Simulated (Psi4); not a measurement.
## SiH4S2O2: interaction calculation (part 1 of 3)

- system: SiH4S2O2, SMILES O=S=O.[SiH3]S
- method: BLYP/jun-cc-pVDZ, RKS, dispersion D3(0) (Psi4 1.11)

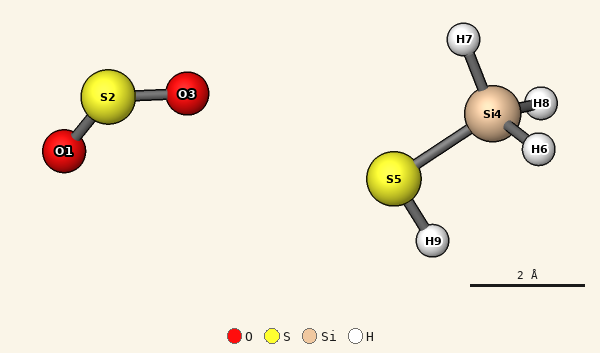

*The structure as given in the input (ball-and-stick view, seen at a tilt; atoms are numbered from 1 in the order of the input).*

Bond lengths as drawn: H–S 1.34 Å, H–Si 1.48 Å, O–S 1.43 Å and S–Si 2.14 Å.

## The input (job.in)
```
memory 1600 MB

molecule molecule1 {
  0 1
  O     -0.970250     0.629650    -0.459050
  S      0.280030     0.371410     0.194090
  O      0.690220    -1.001060     0.264960
  --
  0 1
  Si     1.986760    -5.901050     2.189900
  S      0.321380    -4.707180     1.582670
  H      1.806810    -6.432440     3.564820
  H      3.147960    -4.980810     2.151170
  H      2.210560    -7.039210     1.262800
  H     -0.573620    -5.704060     1.685900
  units angstrom
  symmetry c1
  no_reorient
  no_com
}

set basis jun-cc-pVDZ
set reference rks

energy("blyp-d3", bsse_type=['cp', 'nocp'])
print_variables()
```

Machine: 1 thread of INTEL XEON PLATINUM @ 2.30GHz (Emerald Rapids), 24 GiB of memory available, shared host.

Run as:
```bash
psi4 -i job.in -o job.out -n 1
```

## The program's output
```
Psi4 1.11 release

  //>>>>>>>>>>>>>>>>>>>>>>>>>>>>>>>>>>>//
  //   ManyBody Setup: N-Body Levels 2 //
  //<<<<<<<<<<<<<<<<<<<<<<<<<<<<<<<<<<<//

    Model chemistry "(auto)" (§A):          5
        Number of 1-body computations:      4 (nocp: 2, cp: 2, vmfc_compute: 0)
        Number of 2-body computations:      1 (nocp: 1, cp: 1, vmfc_compute: 0)

    -----------------------------------------------------------------------
                               Psi4 1.11 release

    h
    h
    h

    -----------------------------------------------------------------------

    Memory:     1.5 GiB
    Threads:    1
                ecpint, einsums, f̶o̶r̶t̶e̶, gauxc, gcp, g̶d̶m̶a̶, geometric, g̶p̶u̶_̶d̶f̶c̶c̶,
                i̶n̶t̶e̶g̶r̶a̶t̶o̶r̶x̶x̶, i̶p̶i̶, libefp, m̶d̶i̶, m̶p̶2̶d̶, m̶r̶c̶c̶, ooo,
                o̶p̶e̶n̶f̶e̶r̶m̶i̶o̶n̶p̶s̶i̶4̶, pcmsolver, p̶s̶i̶4̶f̶o̶c̶k̶c̶i̶, p̶s̶i̶x̶a̶s̶,
                p̶y̶e̶i̶n̶s̶u̶m̶s̶, r̶e̶s̶p̶, s̶i̶m̶i̶n̶t̶, s̶n̶s̶m̶p̶2̶,
                v̶2̶r̶d̶m̶_̶c̶a̶s̶s̶c̶f̶

   => Loading Basis Set <=

    Name: JUN-CC-PVDZ
    Role: ORBITAL
    Keyword: BASIS

   => BLYP-D3: Empirical Dispersion <=

        s6 =       1.000000
        s8 =       1.682000
       sr6 =       1.094000
    alpha6 =      14.000000
       sr8 =       1.000000

         ---------------------------------------------------------
                                   SCF
                              RKS Reference
                        1 Threads,   1525 MiB Core
         ---------------------------------------------------------

  ==> Geometry <==

    Molecular point group: c1
    Full point group: C1

    Geometry (in Bohr), charge = 0, multiplicity = 1:

       Center              X                  Y                   Z               Mass
    ------------   -----------------  -----------------  -----------------  -----------------
         O           -1.833506773225     1.189866054894    -0.867478777891    15.994914619570
         S            0.529180006912     0.701863180256     0.366776943690    31.972071174400
         O            1.304326766314    -1.891729235151     0.500701834201    15.994914619570

  Running in c1 symmetry.

  Rotational constants: A =      1.66026  B =      0.35483  C =      0.29235 [cm^-1]
  Rotational constants: A =  49773.46166  B =  10637.44742  C =   8764.35382 [MHz]
  Nuclear repulsion =  108.356578885424341

  Charge       = 0
  Multiplicity = 1
  Electrons    = 32
  Nalpha       = 16
  Nbeta        = 16

  ==> Algorithm <==

  SCF Algorithm Type is DF.
  DIIS enabled.
  MOM disabled.
  Fractional occupation disabled.
  Guess Type is SAD.
  Energy threshold   = 1.00e-06
  Density threshold  = 1.00e-06
  Integral threshold = 1.00e-12

  ==> Primary Basis <==

  Basis Set: JUN-CC-PVDZ
    Blend: JUN-CC-PVDZ
    Number of shells: 26
    Number of basis functions: 58
    Number of Cartesian functions: 61
    Spherical Harmonics?: true
    Max angular momentum: 2

  ==> DFT Potential <==

   => LibXC <=

    Version 7.1.2

   => Composite Functional: BLYP-D3ZERO2B <=

    BLYP GGA Exchange-Correlation Functional

    Deriv               =              1
    GGA                 =           TRUE
    Meta                =          FALSE

    Exchange Hybrid     =          FALSE
    MP2 Hybrid          =          FALSE

   => Exchange Functionals <=

    1.0000     XC_GGA_X_B88

   => Correlation Functionals <=

    1.0000     XC_GGA_C_LYP

   => LibXC Density Thresholds  <==

    XC_GGA_C_LYP:  1.00E-14
    XC_GGA_X_B88:  1.00E-15

   => Molecular Quadrature <=

    Radial Scheme          =       TREUTLER
    Pruning Scheme         =           NONE
    Nuclear Scheme         =       TREUTLER

    Blocking Scheme        =         OCTREE
    BS radius alpha        =              1
    Pruning alpha          =              1
    Radial Points          =             75
    Spherical Points       =            302
    Total Points           =          66295
    Total Blocks           =            561
    Max Points             =            256
    Max Functions          =             58
    Weights Tolerance      =       1.00E-15

   => Loading Basis Set <=

    Name: (JUN-CC-PVDZ AUX)
    Role: JKFIT
    Keyword: DF_BASIS_SCF

  ==> Integral Setup <==

  DFHelper Memory: AOs need 0.008 GiB; user supplied 1.014 GiB.
  SCF_SUBTYPE=INCORE selected. In-core MEM_DF algorithm will be used.
  Using in-core AOs.

  ==> MemDFJK: Density-Fitted J/K Matrices <==

    J tasked:                   Yes
    K tasked:                    No
    wK tasked:                   No
    Memory [MiB]:              1038
    Algorithm:                 Core
    Schwarz Cutoff:           1E-12
    Mask sparsity (%):       0.0000
    Fitting Condition:        1E-10

   => Auxiliary Basis Set <=

  Basis Set: (JUN-CC-PVDZ AUX)
    Blend: JUN-CC-PVDZ-JKFIT
    Number of shells: 93
    Number of basis functions: 279
    Number of Cartesian functions: 322
    Spherical Harmonics?: true
    Max angular momentum: 3

  Cached 100.0% of DFT collocation blocks in 0.103 [GiB].

  Minimum eigenvalue in the overlap matrix is 5.3775082788E-03.
  Reciprocal condition number of the overlap matrix is 1.0443596166E-03.
    Using symmetric orthogonalization.

  ==> Pre-Iterations <==

  SCF Guess: Superposition of Atomic Densities via on-the-fly atomic UHF (no occupation information).

   -------------------------
    Irrep   Nso     Nmo
   -------------------------
     A         58      58
   -------------------------
    Total      58      58
   -------------------------

  ==> Iterations <==

                           Total Energy        Delta E     RMS |[F,P]|

   @DF-RKS iter SAD:  -548.68176555536388   -5.48682e+02   0.00000e+00
   @DF-RKS iter   1:  -548.21560910377923    4.66156e-01   1.73207e-02 ADIIS/DIIS
   @DF-RKS iter   2:  -546.08098464177101    2.13462e+00   4.08784e-02 ADIIS/DIIS
   @DF-RKS iter   3:  -548.57279414382697   -2.49181e+00   5.00481e-03 ADIIS/DIIS
   @DF-RKS iter   4:  -548.60220987137393   -2.94157e-02   6.24209e-04 ADIIS/DIIS
   @DF-RKS iter   5:  -548.60284500341720   -6.35132e-04   2.76901e-04 ADIIS/DIIS
   @DF-RKS iter   6:  -548.60283311895739    1.18845e-05   2.91824e-04 ADIIS/DIIS
   @DF-RKS iter   7:  -548.60294851886033   -1.15400e-04   3.56247e-05 DIIS
   @DF-RKS iter   8:  -548.60295037079084   -1.85193e-06   3.48273e-06 DIIS
   @DF-RKS iter   9:  -548.60295038485731   -1.40665e-08   2.63472e-07 DIIS
  Energy and wave function converged.

  ==> Post-Iterations <==

   Electrons on quadrature grid:
      Ntotal   =   31.9999908599 ; deviation = -9.140e-06

    Orbital Energies [Eh]
    ---------------------

    Doubly Occupied:

       1A    -88.331421     2A    -18.855446     3A    -18.855424
       4A     -7.860632     5A     -5.891118     6A     -5.889716
       7A     -5.884244     8A     -1.071698     9A     -0.974813
      10A     -0.580298    11A     -0.456535    12A     -0.445737
      13A     -0.442842    14A     -0.337111    15A     -0.309617
      16A     -0.292334

    Virtual:

      17A     -0.162326    18A     -0.007948    19A      0.004731
      20A      0.012126    21A      0.032602    22A      0.085339
      23A      0.100802    24A      0.128254    25A      0.129849
      26A      0.134914    27A      0.154536    28A      0.155015
      29A      0.204830    30A      0.253737    31A      0.287514
      32A      0.451272    33A      0.473539    34A      0.531584
      35A      0.554384    36A      0.587859    37A      0.623349
      38A      0.703618    39A      0.962129    40A      0.979126
      41A      1.034435    42A      1.050485    43A      1.078118
      44A      1.083072    45A      1.108428    46A      1.194448
      47A      1.688346    48A      1.811781    49A      2.441115
      50A      2.447199    51A      2.449027    52A      2.471125
      53A      2.498964    54A      2.606215    55A      2.666870
      56A      2.842159    57A      3.165474    58A      3.270573

    Final Occupation by Irrep:
              A
    DOCC [    16 ]
    NA   [    16 ]
    NB   [    16 ]

  @DF-RKS Final Energy:  -548.60295038485731

   => Energetics <=

    Nuclear Repulsion Energy =            108.3565788854243408
    One-Electron Energy =                -970.3340541226179994
    Two-Electron Energy =                 356.2318160712987947
    DFT Exchange-Correlation Energy =     -42.8570015167289071
    Empirical Dispersion Energy =          -0.0002897022335319
    VV10 Nonlocal Energy =                  0.0000000000000000
    Total Energy =                       -548.6029503848573086

Computation Completed

Properties will be evaluated at   0.000000,   0.000000,   0.000000 [a0]

Properties computed using the SCF density matrix

 Multipole Moments:

 ------------------------------------------------------------------------------------
     Multipole            Electronic (a.u.)      Nuclear  (a.u.)        Total (a.u.)
 ------------------------------------------------------------------------------------

 L = 1.  Multiply by 2.5417464519 to convert [e a0] to [Debye]
 Dipole X            :         -3.8279126            4.2334401            0.4055275
 Dipole Y            :         -5.0766709            5.6149054            0.5382345
 Dipole Z            :         -2.6531010            2.9342155            0.2811145
 Magnitude           :                                                    0.7301879

 ------------------------------------------------------------------------------------

	total time  =          1 seconds =       0.02 minutes

    Psi4 run time: 0:00:01.40

    -----------------------------------------------------------------------
                               Psi4 1.11 release

    h
    h
    h

    -----------------------------------------------------------------------

    Memory:     1.5 GiB
    Threads:    1
                ecpint, einsums, f̶o̶r̶t̶e̶, gauxc, gcp, g̶d̶m̶a̶, geometric, g̶p̶u̶_̶d̶f̶c̶c̶,
                i̶n̶t̶e̶g̶r̶a̶t̶o̶r̶x̶x̶, i̶p̶i̶, libefp, m̶d̶i̶, m̶p̶2̶d̶, m̶r̶c̶c̶, ooo,
                o̶p̶e̶n̶f̶e̶r̶m̶i̶o̶n̶p̶s̶i̶4̶, pcmsolver, p̶s̶i̶4̶f̶o̶c̶k̶c̶i̶, p̶s̶i̶x̶a̶s̶,
                p̶y̶e̶i̶n̶s̶u̶m̶s̶, r̶e̶s̶p̶, s̶i̶m̶i̶n̶t̶, s̶n̶s̶m̶p̶2̶,
                v̶2̶r̶d̶m̶_̶c̶a̶s̶s̶c̶f̶

  ==> Geometry <==

    Molecular point group: c1
    Full point group: C1

    Geometry (in Bohr), charge = 0, multiplicity = 1:

       Center              X                  Y                   Z               Mass
    ------------   -----------------  -----------------  -----------------  -----------------
         SI           3.754432277015   -11.151368352633     4.138311242140    27.976926534650
         S            0.607320182200    -8.895281023233     2.990812846978    31.972071174400
         H            3.414376060738   -12.155549918440     6.736533486555     1.007825032230
         H            5.948782253896    -9.412366782942     4.065122149301     1.007825032230
         H            4.177352983892   -13.302179039584     2.386346151228     1.007825032230
         H           -1.083984700085   -10.779111203179     3.185889274909     1.007825032230

  Running in c1 symmetry.

  Rotational constants: A =      0.43392  B =      0.00779  C =      0.00767 [cm^-1]
  Rotational constants: A =  13008.68317  B =    233.47041  C =    229.96933 [MHz]
  Nuclear repulsion =   89.238710673424421

  Charge       = 0
  Multiplicity = 1
  Electrons    = 34
  Nalpha       = 17
  Nbeta        = 17

  ==> Primary Basis <==

  Basis Set: JUN-CC-PVDZ
    Blend: JUN-CC-PVDZ
    Number of shells: 32
    Number of basis functions: 64
    Number of Cartesian functions: 66
    Spherical Harmonics?: true
    Max angular momentum: 2

   => Molecular Quadrature <=

    Radial Scheme          =       TREUTLER
    Pruning Scheme         =           NONE
    Nuclear Scheme         =       TREUTLER

    Blocking Scheme        =         OCTREE
    BS radius alpha        =              1
    Pruning alpha          =              1
    Radial Points          =             75
    Spherical Points       =            302
    Total Points           =         132082
    Total Blocks           =           1047
    Max Points             =            256
    Max Functions          =             64
    Weights Tolerance      =       1.00E-15

  ==> Integral Setup <==

  DFHelper Memory: AOs need 0.012 GiB; user supplied 0.883 GiB.
  SCF_SUBTYPE=INCORE selected. In-core MEM_DF algorithm will be used.
  Using in-core AOs.

  ==> MemDFJK: Density-Fitted J/K Matrices <==

    J tasked:                   Yes
    K tasked:                    No
    wK tasked:                   No
    Memory [MiB]:               904
    Algorithm:                 Core
    Schwarz Cutoff:           1E-12
    Mask sparsity (%):       0.0000
    Fitting Condition:        1E-10

   => Auxiliary Basis Set <=

  Basis Set: (JUN-CC-PVDZ AUX)
    Blend: JUN-CC-PVDZ-JKFIT
    Number of shells: 114
    Number of basis functions: 334
    Number of Cartesian functions: 380
    Spherical Harmonics?: true
    Max angular momentum: 3

  Cached 100.0% of DFT collocation blocks in 0.234 [GiB].

  Minimum eigenvalue in the overlap matrix is 6.2807506008E-03.
  Reciprocal condition number of the overlap matrix is 1.1447664413E-03.
    Using symmetric orthogonalization.

  ==> Pre-Iterations <==

  SCF Guess: Superposition of Atomic Densities via on-the-fly atomic UHF (no occupation information).

   -------------------------
    Irrep   Nso     Nmo
   -------------------------
     A         64      64
   -------------------------
    Total      64      64
   -------------------------

  ==> Iterations <==

                           Total Energy        Delta E     RMS |[F,P]|

   @DF-RKS iter SAD:  -689.81433706678104   -6.89814e+02   0.00000e+00
   @DF-RKS iter   1:  -689.97670889309086   -1.62372e-01   5.77179e-03 ADIIS/DIIS
   @DF-RKS iter   2:  -689.95748774230401    1.92212e-02   6.56370e-03 ADIIS/DIIS
   @DF-RKS iter   3:  -690.08004870738989   -1.22561e-01   9.09234e-04 ADIIS/DIIS
   @DF-RKS iter   4:  -690.08258463766992   -2.53593e-03   2.58436e-04 ADIIS/DIIS
   @DF-RKS iter   5:  -690.08276976811533   -1.85130e-04   8.89616e-05 DIIS
   @DF-RKS iter   6:  -690.08279220041106   -2.24323e-05   1.79095e-05 DIIS
   @DF-RKS iter   7:  -690.08279315353468   -9.53124e-07   4.33357e-06 DIIS
   @DF-RKS iter   8:  -690.08279322365536   -7.01207e-08   5.91471e-07 DIIS
  Energy and wave function converged.

  ==> Post-Iterations <==

   Electrons on quadrature grid:
      Ntotal   =   34.0000067655 ; deviation = 6.766e-06

    Final Occupation by Irrep:
              A
    DOCC [    17 ]
    NA   [    17 ]
    NB   [    17 ]

  @DF-RKS Final Energy:  -690.08279322365536

   => Energetics <=

    Nuclear Repulsion Energy =             89.2387106734244213
    One-Electron Energy =               -1130.9079721890554993
    Two-Electron Energy =                 399.6355136455034653
    DFT Exchange-Correlation Energy =     -48.0462609816793105
    Empirical Dispersion Energy =          -0.0027843718485077
    VV10 Nonlocal Energy =                  0.0000000000000000
    Total Energy =                       -690.0827932236553579

Computation Completed

Properties will be evaluated at   0.000000,   0.000000,   0.000000 [a0]

Properties computed using the SCF density matrix

 Multipole Moments:

 ------------------------------------------------------------------------------------
     Multipole            Electronic (a.u.)      Nuclear  (a.u.)        Total (a.u.)
 ------------------------------------------------------------------------------------

 L = 1.  Multiply by 2.5417464519 to convert [e a0] to [Debye]
 Dipole X            :        -74.7103626           74.7357014            0.0253388
 Dipole Y            :        343.6449630         -344.0928603           -0.4478973
 Dipole Z            :       -122.0413838          122.1632540            0.1218702
 Magnitude           :                                                    0.4648724

 ------------------------------------------------------------------------------------

	total time  =          2 seconds =       0.03 minutes

    Psi4 run time: 0:00:02.02

    -----------------------------------------------------------------------
                               Psi4 1.11 release

    h
    h
    h

    -----------------------------------------------------------------------

    Memory:     1.5 GiB
    Threads:    1
                ecpint, einsums, f̶o̶r̶t̶e̶, gauxc, gcp, g̶d̶m̶a̶, geometric, g̶p̶u̶_̶d̶f̶c̶c̶,
                i̶n̶t̶e̶g̶r̶a̶t̶o̶r̶x̶x̶, i̶p̶i̶, libefp, m̶d̶i̶, m̶p̶2̶d̶, m̶r̶c̶c̶, ooo,
                o̶p̶e̶n̶f̶e̶r̶m̶i̶o̶n̶p̶s̶i̶4̶, pcmsolver, p̶s̶i̶4̶f̶o̶c̶k̶c̶i̶, p̶s̶i̶x̶a̶s̶,
                p̶y̶e̶i̶n̶s̶u̶m̶s̶, r̶e̶s̶p̶, s̶i̶m̶i̶n̶t̶, s̶n̶s̶m̶p̶2̶,
                v̶2̶r̶d̶m̶_̶c̶a̶s̶s̶c̶f̶

  ==> Geometry <==

    Molecular point group: c1
    Full point group: C1

    Geometry (in Bohr), charge = 0, multiplicity = 1:
```

Run time: the Psi4 run behind this (9 atoms in its input) took 19 s (wall time) on one thread of Intel Xeon Platinum 8581C (Emerald Rapids). The machine was shared with other jobs, which can slow a run.
